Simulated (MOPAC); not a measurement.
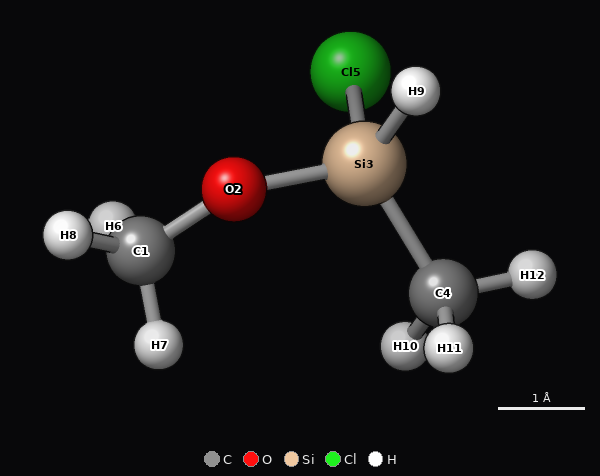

Fig. 1: The structure as given in the input (ball-and-stick view, seen on its broad side; atoms are numbered from 1 in the order of the input).

**C2H7ClOSi: frequency calculation (part 1 of 3)**

System: C2H7ClOSi.
Method: MNDO, closed shell (MOPAC 23.2.5).

The geometry was optimised with MNDO.

**Input (mol.mop)**
```
MNDO FORCE THERMO(298,398,100) THREADS=1 AUX(PRECISION=6)
C2H7ClOSi charge 0
CO[SiH](C)Cl
C     -1.906122 +1     0.481672 +1    -0.181501 +1
O     -0.961299 +1     0.152909 +1     0.754551 +1
Si     0.674798 +1     0.080824 +1     0.846076 +1
C      1.393624 +1    -0.921316 +1    -0.467784 +1
Cl     1.405045 +1     2.066960 +1     0.627523 +1
H     -1.759409 +1     1.516738 +1    -0.582340 +1
H     -1.889581 +1    -0.225263 +1    -1.051685 +1
H     -2.920768 +1     0.429933 +1     0.284700 +1
H      1.011796 +1    -0.319848 +1     2.118616 +1
H      1.198110 +1    -0.520214 +1    -1.480242 +1
H      1.003526 +1    -1.957433 +1    -0.452679 +1
H      2.492987 +1    -0.994863 +1    -0.362917 +1
```

Launch command:
```bash
mopac mol.mop
```

**Log**
```
MOPAC v23.2.5
MNDO CALCULATION RESULTS

 *  MNDO       - The MNDO Hamiltonian to be used
 *  FORCE      - FORCE CALCULATION SPECIFIED
 *  THREADS=1  - MULTI-THREADING NOT USED
 *  AUX        - OUTPUT AUXILIARY INFORMATION
 *  THERMO     - THERMODYNAMIC QUANTITIES TO BE CALCULATED
MNDO FORCE THERMO(298,398,100) THREADS=1 AUX(PRECISION=6)
 C2H7ClOSi charge 0
 CO[SiH](C)Cl
   ATOM   CHEMICAL          X               Y               Z
  NUMBER   SYMBOL      (ANGSTROMS)     (ANGSTROMS)     (ANGSTROMS)

     1       C         -1.90612200  *   0.48167200  *  -0.18150100  *
     2       O         -0.96129900  *   0.15290900  *   0.75455100  *
     3      Si          0.67479800  *   0.08082400  *   0.84607600  *
     4       C          1.39362400  *  -0.92131600  *  -0.46778400  *
     5      Cl          1.40504500  *   2.06696000  *   0.62752300  *
     6       H         -1.75940900  *   1.51673800  *  -0.58234000  *
     7       H         -1.88958100  *  -0.22526300  *  -1.05168500  *
     8       H         -2.92076800  *   0.42993300  *   0.28470000  *
     9       H          1.01179600  *  -0.31984800  *   2.11861600  *
    10       H          1.19811000  *  -0.52021400  *  -1.48024200  *
    11       H          1.00352600  *  -1.95743300  *  -0.45267900  *
    12       H          2.49298700  *  -0.99486300  *  -0.36291700  *

          CARTESIAN COORDINATES

    NO.       ATOM           X           Y           Z

     1         C         -1.9061      0.4817     -0.1815
     2         O         -0.9613      0.1529      0.7546
     3        Si          0.6748      0.0808      0.8461
     4         C          1.3936     -0.9213     -0.4678
     5        Cl          1.4050      2.0670      0.6275
     6         H         -1.7594      1.5167     -0.5823
     7         H         -1.8896     -0.2253     -1.0517
     8         H         -2.9208      0.4299      0.2847
     9         H          1.0118     -0.3198      2.1186
    10         H          1.1981     -0.5202     -1.4802
    11         H          1.0035     -1.9574     -0.4527
    12         H          2.4930     -0.9949     -0.3629

           Empirical Formula: C2 H7 O Si Cl  =    12 atoms

      MOLECULAR POINT GROUP   :   C1

      RHF CALCULATION, NO. OF DOUBLY OCCUPIED LEVELS = 16

          HEAT OF FORMATION =    -135.736037 KCALS/MOLE

          CARTESIAN COORDINATE DERIVATIVES

   NUMBER  ATOM         X            Y            Z

     1       C     -0.013209     0.000122     0.005076
     2       O      0.025609    -0.003567    -0.010289
     3      Si      0.007526     0.005134    -0.001525
     4       C     -0.019773    -0.019605     0.009378
     5      Cl     -0.000794     0.002898     0.005821
     6       H     -0.004737     0.007859    -0.012990
     7       H      0.010980    -0.007224     0.019753
     8       H     -0.018166    -0.001264    -0.004822
     9       H      0.004235     0.001696    -0.007007
    10       H      0.001012     0.002940    -0.012972
    11       H      0.004061     0.011577     0.010312
    12       H      0.003256    -0.000565    -0.000735

 DIPOLE           X         Y         Z       TOTAL
 POINT-CHG.     0.197    -1.148    -2.741     2.979
 HYBRID        -0.498     0.402    -0.348     0.728
 SUM           -0.300    -0.746    -3.089     3.192

          GRADIENT NORM =   0.06044

          MOLECULAR WEIGHT =  110.62

          ROTATIONAL CONSTANTS IN CM(-1)

          A =    0.12376619   B =    0.07571498   C =    0.05553339

           PRINCIPAL MOMENTS OF INERTIA IN UNITS OF 10**(-40)*GRAM-CM**2

          A =      226.1745   B =      369.7122   C =      504.0706

          ORIENTATION OF MOLECULE IN FORCE CALCULATION

    NO.       ATOM         X         Y         Z

     1          C      -1.9910   -1.3020   -0.3986
     2          O      -0.6210   -1.3020   -0.3986
     3         Si       0.5871   -0.1926   -0.3986
     4          C       0.4257    1.0000   -1.7398
     5         Cl       0.4648    0.8704    1.4401
     6          H      -2.4121   -0.7274    0.4652
     7          H      -2.4045   -0.8532   -1.3393
     8          H      -2.3598   -2.3550   -0.3287
     9          H       1.7852   -0.8693   -0.3779
    10          H      -0.4972    1.6071   -1.6762
    11          H       0.4156    0.5043   -2.7297
    12          H       1.2731    1.7118   -1.7502

    FIRST DERIVATIVES WILL BE USED IN THE CALCULATION OF SECOND DERIVATIVES

          ESTIMATED TIME TO COMPLETE CALCULATION =        0.00 SECONDS

    FOR POINT-GROUP C1   THERE ARE   1 UNIQUE SYMMETRY FUNCTIONS.

 STEP:   1 TIME =     0.01 SECS, INTEGRAL =      0.01 TIME LEFT: 172799.99
 STEP:   2 TIME =     0.01 SECS, INTEGRAL =      0.02 TIME LEFT: 172799.98
 STEP:   3 TIME =     0.00 SECS, INTEGRAL =      0.02 TIME LEFT: 172799.98
 STEP:   4 TIME =     0.02 SECS, INTEGRAL =      0.03 TIME LEFT: 172799.97
 STEP:   5 TIME =     0.01 SECS, INTEGRAL =      0.04 TIME LEFT: 172799.96
 STEP:   6 TIME =     0.01 SECS, INTEGRAL =      0.05 TIME LEFT: 172799.95
 STEP:   7 TIME =     0.00 SECS, INTEGRAL =      0.05 TIME LEFT: 172799.95
 STEP:   8 TIME =     0.01 SECS, INTEGRAL =      0.05 TIME LEFT: 172799.95
 STEP:   9 TIME =     0.01 SECS, INTEGRAL =      0.06 TIME LEFT: 172799.94
 STEP:  10 TIME =     0.00 SECS, INTEGRAL =      0.06 TIME LEFT: 172799.94
 STEP:  11 TIME =     0.01 SECS, INTEGRAL =      0.07 TIME LEFT: 172799.93
 STEP:  12 TIME =     0.00 SECS, INTEGRAL =      0.07 TIME LEFT: 172799.93
 STEP:  13 TIME =     0.01 SECS, INTEGRAL =      0.08 TIME LEFT: 172799.92
 STEP:  14 TIME =     0.01 SECS, INTEGRAL =      0.09 TIME LEFT: 172799.91
 STEP:  15 TIME =     0.00 SECS, INTEGRAL =      0.09 TIME LEFT: 172799.91
 STEP:  16 TIME =     0.01 SECS, INTEGRAL =      0.09 TIME LEFT: 172799.91
 STEP:  17 TIME =     0.00 SECS, INTEGRAL =      0.09 TIME LEFT: 172799.91
 STEP:  18 TIME =     0.01 SECS, INTEGRAL =      0.10 TIME LEFT: 172799.90
 STEP:  19 TIME =     0.01 SECS, INTEGRAL =      0.11 TIME LEFT: 172799.89
 STEP:  20 TIME =     0.00 SECS, INTEGRAL =      0.11 TIME LEFT: 172799.89
 STEP:  21 TIME =     0.01 SECS, INTEGRAL =      0.12 TIME LEFT: 172799.88
 STEP:  22 TIME =     0.00 SECS, INTEGRAL =      0.12 TIME LEFT: 172799.88
 STEP:  23 TIME =     0.01 SECS, INTEGRAL =      0.12 TIME LEFT: 172799.88
 STEP:  24 TIME =     0.01 SECS, INTEGRAL =      0.13 TIME LEFT: 172799.87
 STEP:  25 TIME =     0.00 SECS, INTEGRAL =      0.13 TIME LEFT: 172799.87
 STEP:  26 TIME =     0.01 SECS, INTEGRAL =      0.14 TIME LEFT: 172799.86
 STEP:  27 TIME =     0.00 SECS, INTEGRAL =      0.14 TIME LEFT: 172799.86
 STEP:  28 TIME =     0.01 SECS, INTEGRAL =      0.15 TIME LEFT: 172799.85
 STEP:  29 TIME =     0.01 SECS, INTEGRAL =      0.16 TIME LEFT: 172799.84
 STEP:  30 TIME =     0.00 SECS, INTEGRAL =      0.16 TIME LEFT: 172799.84
 STEP:  31 TIME =     0.01 SECS, INTEGRAL =      0.16 TIME LEFT: 172799.84
 STEP:  32 TIME =     0.00 SECS, INTEGRAL =      0.16 TIME LEFT: 172799.84
 STEP:  33 TIME =     0.01 SECS, INTEGRAL =      0.17 TIME LEFT: 172799.83
 STEP:  34 TIME =     0.00 SECS, INTEGRAL =      0.17 TIME LEFT: 172799.83
 STEP:  35 TIME =     0.01 SECS, INTEGRAL =      0.18 TIME LEFT: 172799.82
 STEP:  36 TIME =     0.01 SECS, INTEGRAL =      0.19 TIME LEFT: 172799.81

(To convert to Hartree/Bohr^2, multiply by (10^(-21) x N x a0^2)/(4.184 x 627.51) =  0.0642)

           FORCE MATRIX IN MILLIDYNES/ANGSTROM

                  C  1       O  2      Si  3       C  4      Cl  5       H  6
 ------------------------------------------------------------------------------
     C    1  17.033963
     O    2   7.871172  14.054522
    Si    3   0.779067   4.811226  10.381663
     C    4   0.050314   0.340863   2.797634  13.770128
    Cl    5   0.076384   0.388253   2.258633   0.229800   2.765422
     H    6   4.913833   1.022748   0.077973   0.005898   0.016962   5.926943
     H    7   4.848266   1.039784   0.072783   0.009864   0.010811   0.564999
     H    8   4.996083   1.039425   0.027268   0.006010   0.005818   0.560897
     H    9   0.027073   0.350183   3.030165   0.204907   0.208966   0.007099
     H   10   0.009352   0.014128   0.395645   5.381037   0.008450   0.000751
     H   11   0.008474   0.011818   0.396564   5.353213   0.022171   0.000840
     H   12   0.007352   0.036155   0.398631   5.373660   0.007742   0.000696

                  H  7       H  8       H  9       H 10       H 11       H 12
 ------------------------------------------------------------------------------
     H    7   5.882112
     H    8   0.564615   5.996125
     H    9   0.007282   0.005576   3.278056
     H   10   0.003467   0.000763   0.023380   6.135859
     H   11   0.001285   0.000614   0.011705   0.606869   6.113145
     H   12   0.000674   0.000444   0.008223   0.607063   0.608265   6.130726

          HEAT OF FORMATION =    -135.736037 KCALS/MOLE

          ZERO POINT ENERGY      59.182 KCAL/MOL

           NORMAL COORDINATE ANALYSIS (Total motion = 1 Angstrom)

   Root No.       1         2         3         4         5         6         7         8

                 1 A       2 A       3 A       4 A       5 A       6 A       7 A       8 A

                  55.2      89.7     117.1     159.1     203.9     250.3     342.4     515.8

           1    0.0034    0.0036   -0.0087    0.0326    0.0007   -0.0040   -0.0212   -0.0246
           2    0.0076    0.0103   -0.0044    0.0882    0.0179   -0.0144   -0.0130   -0.0071
           3    0.0732    0.0501   -0.0078   -0.0014   -0.0003    0.0145   -0.0035    0.0006
           4    0.0035    0.0038   -0.0089    0.0352    0.0028   -0.0054   -0.0250   -0.0188
           5    0.0038    0.0054    0.0028   -0.0256   -0.0529    0.0242    0.1017   -0.0249
           6   -0.0384   -0.0274    0.0053    0.0275   -0.0226    0.1357   -0.0117    0.0104
           7    0.0079    0.0065   -0.0059    0.0214    0.0048    0.0095    0.0715    0.0407
           8   -0.0007    0.0027   -0.0013   -0.0020   -0.0494    0.0008   -0.0243   -0.0840
           9   -0.0080   -0.0100    0.0013   -0.0049    0.0087   -0.0384    0.0098   -0.1239
          10    0.0372    0.0211   -0.0008   -0.0531   -0.0116    0.0473   -0.0447    0.0022
          11    0.0030    0.0121   -0.0017   -0.0227    0.0484    0.0610   -0.0270    0.0249
          12   -0.0081   -0.0032    0.0006   -0.0151    0.0992    0.0090    0.0270   -0.0549
          13   -0.0258   -0.0178    0.0127   -0.0236    0.0000   -0.0248   -0.0146   -0.0134
          14   -0.0057   -0.0144    0.0027   -0.0181    0.0322   -0.0314   -0.0044    0.0693
          15   -0.0071   -0.0015    0.0001    0.0001   -0.0414   -0.0361   -0.0134    0.1184
          16    0.0770    0.0478   -0.0189    0.0622    0.0443   -0.0958   -0.0672   -0.0184
          17   -0.1554    0.1925   -0.0317    0.1071    0.0456   -0.0430   -0.0538   -0.0024
          18    0.2173   -0.0495    0.0053    0.0003    0.0025   -0.0121    0.0006   -0.0013
          19   -0.0742   -0.0402   -0.0034    0.0875    0.0099    0.0653   -0.0672   -0.0084
          20    0.1868   -0.1845    0.0203    0.1393    0.0330   -0.0090   -0.0506    0.0003
          21    0.1928   -0.0234    0.0016   -0.0013    0.0032   -0.0143   -0.0007   -0.0028
          22    0.0069    0.0030   -0.0037   -0.0565   -0.0532    0.0213    0.0744   -0.0400
          23   -0.0049    0.0265   -0.0085    0.1183    0.0381   -0.0272   -0.0484   -0.0018
          24   -0.0958    0.2901   -0.0417   -0.0287    0.0130   -0.0393   -0.0035   -0.0058
          25    0.0053    0.0057   -0.0084    0.0408   -0.0008   -0.0000    0.0405    0.0130
          26   -0.0045    0.0018   -0.0062    0.0345   -0.0566   -0.0180   -0.0726   -0.1165
          27    0.0132   -0.0034   -0.0022   -0.0200   -0.0006   -0.1013    0.0161   -0.1722
          28    0.0360   -0.0005   -0.1349   -0.0853   -0.0147    0.0614   -0.0868   -0.0077
          29    0.0029   -0.0178   -0.1890   -0.0716    0.0377    0.0805   -0.0959   -0.0002
          30   -0.0265   -0.0329   -0.1595   -0.0143    0.1641    0.0222    0.1014    0.0574
          31    0.0579    0.0744    0.2828   -0.0351   -0.0182    0.0593   -0.0871   -0.0217
          32    0.0047    0.0207    0.0126   -0.0352    0.1410    0.1179   -0.0215    0.1634
          33   -0.0092   -0.0080   -0.0096   -0.0092    0.0537   -0.0188    0.0243   -0.1216
          34    0.0377   -0.0007   -0.1430   -0.0925   -0.0165    0.0656   -0.1010   -0.0135
          35    0.0027    0.0387    0.1700    0.0237    0.0556    0.0412    0.0373    0.0450
          36    0.0114    0.0360    0.1695   -0.0315    0.1578    0.0705   -0.0351    0.0143

   Root No.       9        10        11        12        13        14        15        16

                 9 A      10 A      11 A      12 A      13 A      14 A      15 A      16 A

                 745.1     772.5     816.1     828.2     861.1     922.1    1252.5    1263.3

           1   -0.0279    0.0305   -0.0480    0.0048    0.0033    0.0279    0.0010   -0.0093
           2   -0.0075    0.0084   -0.0082   -0.0005    0.0014    0.0111    0.0002    0.0735
           3    0.0011    0.0007   -0.0001    0.0006    0.0012   -0.0001    0.0759   -0.0009
           4   -0.0165    0.0172   -0.0238    0.0029    0.0019    0.0118   -0.0007    0.0057
           5   -0.0324    0.0333   -0.0295   -0.0079    0.0064    0.0397   -0.0003   -0.0386
           6    0.0059    0.0030    0.0009    0.0037    0.0056   -0.0007   -0.0359    0.0002
           7    0.0203   -0.0264    0.0243   -0.0167    0.0002   -0.0394   -0.0001    0.0013
           8    0.0002   -0.0050    0.0266    0.0256   -0.0131   -0.0528    0.0000    0.0025
           9    0.0181   -0.0198   -0.0218   -0.0306   -0.0307    0.0141    0.0003   -0.0003
          10    0.0139   -0.0079    0.0076    0.0556   -0.0190    0.0299   -0.0004    0.0006
          11    0.0469   -0.0417   -0.0425   -0.0287    0.0305    0.0293   -0.0007    0.0003
          12   -0.0575    0.0012    0.0350    0.0493    0.0417   -0.0172   -0.0002   -0.0002
          13    0.0028    0.0023    0.0020   -0.0000    0.0014    0.0013    0.0002    0.0002
          14   -0.0046   -0.0022    0.0001    0.0005    0.0005    0.0013    0.0002    0.0001
          15   -0.0032    0.0011    0.0001    0.0020    0.0024   -0.0003    0.0000    0.0003
          16   -0.0208    0.0188   -0.0404    0.0066   -0.0025    0.0181   -0.3529   -0.2264
          17    0.0024   -0.0012   -0.0014    0.0043   -0.0009   -0.0045   -0.0099   -0.1223
          18   -0.0024    0.0016   -0.0025   -0.0014   -0.0009    0.0049   -0.1164    0.0053
          19   -0.0148    0.0245   -0.0422    0.0107    0.0079    0.0218    0.3774   -0.1814
          20    0.0027   -0.0012   -0.0013    0.0047   -0.0012   -0.0048    0.0137   -0.1188
          21    0.0004   -0.0019    0.0017   -0.0005   -0.0024   -0.0042   -0.1116   -0.0021
          22   -0.0589    0.0617   -0.0753   -0.0071    0.0112    0.0824   -0.0248    0.3836
          23    0.0040   -0.0034    0.0024    0.0040   -0.0018   -0.0093   -0.0015   -0.0895
          24   -0.0015   -0.0005   -0.0012   -0.0021   -0.0025    0.0010   -0.1108    0.0041
          25    0.0138   -0.0190    0.2245   -0.0865    0.0166    0.1635    0.0001   -0.0060
          26    0.0034    0.0143    0.3963   -0.1012    0.0296    0.3096    0.0006   -0.0095
          27    0.3101    0.2679    0.0209    0.0168    0.2836   -0.0749   -0.0035    0.0017
          28   -0.0394    0.0105    0.0150   -0.0613    0.0134   -0.0283   -0.0005   -0.0002
          29   -0.0414   -0.0189   -0.0320   -0.2072    0.0923   -0.0617   -0.0008   -0.0011
          30    0.0759    0.1060    0.0663    0.2178   -0.1967    0.0542    0.0002    0.0016
          31   -0.0533   -0.0069    0.0109   -0.0643    0.0397   -0.0291   -0.0007    0.0003
          32    0.1010    0.1642    0.0179   -0.0985   -0.2378   -0.0299    0.0009   -0.0003
          33   -0.0800   -0.0954    0.0055    0.0814    0.1640    0.0116   -0.0009    0.0002
          34   -0.0618    0.0209    0.0212   -0.0974    0.0162   -0.0532   -0.0001    0.0010
          35    0.1293   -0.0663   -0.0522    0.1372   -0.0157    0.1141   -0.0011   -0.0003
          36   -0.1174    0.1649    0.0863   -0.1832   -0.0754   -0.1566    0.0011    0.0003

   Root No.      17        18        19        20        21        22        23        24

                17 A      18 A      19 A      20 A      21 A      22 A      23 A      24 A

                1414.6    1417.4    1425.9    1437.7    1439.7    1529.1    1582.5    2369.8
```

Timing: the MOPAC run behind this (12 atoms in its input) took 0.22 s of wall time on one thread of Arm Neoverse N1. The host was shared with other jobs.
